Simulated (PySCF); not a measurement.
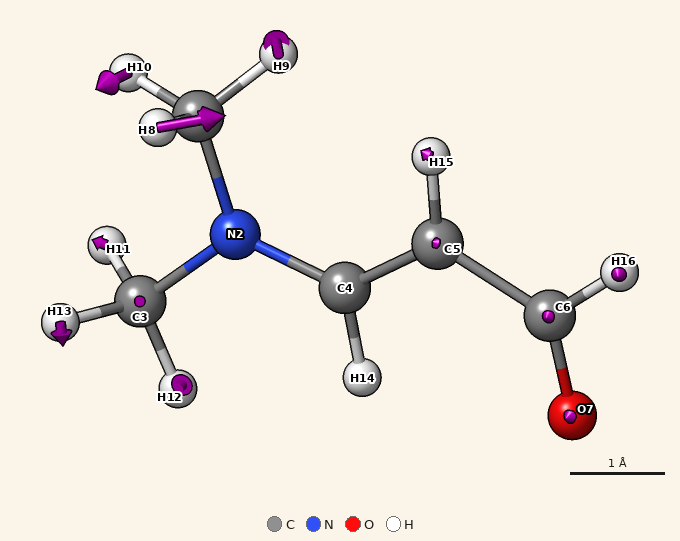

A relaxation of C5H9NO. The starting structure is drawn; purple arrows show the displacements, magnified 3 times. The two geometries are superimposed by the best rigid fit.

The picture is a ball-and-stick view, seen at a tilt.

The start comes from GFN2-xTB.

Method: PBE0-D3(BJ)/def2-SVP geometry optimisation, gas phase in PySCF 2.14.0, density-fitted response routines. 

Atoms of which element are displaced furthest, and by how much?

Answer. Hydrogen: up to 0.26 Å, against 0.04 Å for oxygen.

What did the optimiser do to the structure, and how much energy did it gain?

Answer. After 11 geometry steps the energy has fallen by 3.50 kJ/mol. Largest force component: 0.52 eV/Å at the start, 0.019 eV/Å at the end. An H atom moves most after the best rigid fit: 0.26 Å. Largest moves by element: H 0.26 Å, O 0.04 Å, C 0.04 Å, N 0.02 Å. Near-neighbour distances that change, for instance: C–C 1.435 → 1.453 Å, C–H 1.077 → 1.091 Å, C–H 1.088 → 1.101 Å, C–H 1.110 → 1.121 Å. Among the angles between lasting bonds that change: C–N–C 116.1° → 118.1°. The run took of the order of 90 core-seconds on a shared host.
